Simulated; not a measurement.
The calculation's input:

```
crystal:
  periodic: [false, false, false]
  atoms:
    - {symbol: C, position_ang: [0.134363, 0.721061, 0.151266]}
    - {symbol: Au, position_ang: [-0.448630, -1.102802, 0.074324]}
    - {symbol: Cl, position_ang: [-1.137971, -3.259587, -0.016419]}
    - {symbol: Cl, position_ang: [1.199707, 1.426801, -0.984199]}
    - {symbol: Cl, position_ang: [-0.353008, 1.823826, 1.363188]}
basis:
  gaussian:
    orbitals: def2-TZVPD
total_charge: 0
hamiltonian:
  xc: {name: PBE0}
output:
  forces: true
  orbitals: {seedname: orbitals}
```

Launched as:

```sh
dft run input.yaml --threads 1 --pin off --max-ram 2610MiB --events-out events.jsonl --progress --plain --runs-dir runs
```

Geometry: r2SCAN-D4/def2-SVP; core potentials replace the inner electrons of Au.

Computed with isolated molecule in a Gaussian basis; Kohn-Sham density functional theory, functional PBE0.

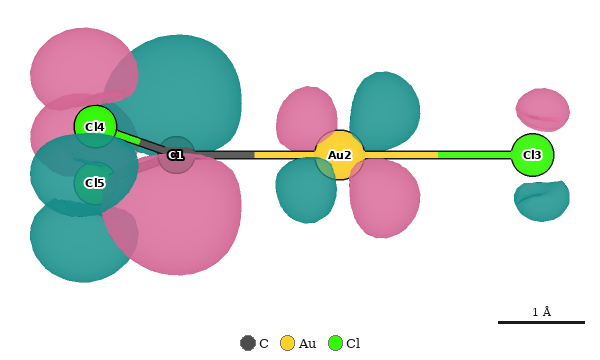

CAuCl3 (SMILES [Cl][Au-][C+](Cl)Cl). The LUMO at ±0.15 Å⁻³ᐟ² (teal and pink are the two phases), seen from one side.

Question: Where does this orbital lie, and at what energy?

Answer: Its weight (Hirshfeld) is mainly on C1 (about 45 %), Au2 (about 20 %), Cl4 (about 15 %) and Cl5 (about 15 %); it changes sign across the molecular plane (π type); π-antibonding (a node) across C1–Au2, C1–Cl4 and C1–Cl5. Its energy is −4.36 eV.

Timing: the run behind this (5 atoms in its input) took 34 s on one thread of Intel Xeon at 2.5 GHz (Skylake/Cascade Lake). The host was shared, so the time is rough. The program was a development build.
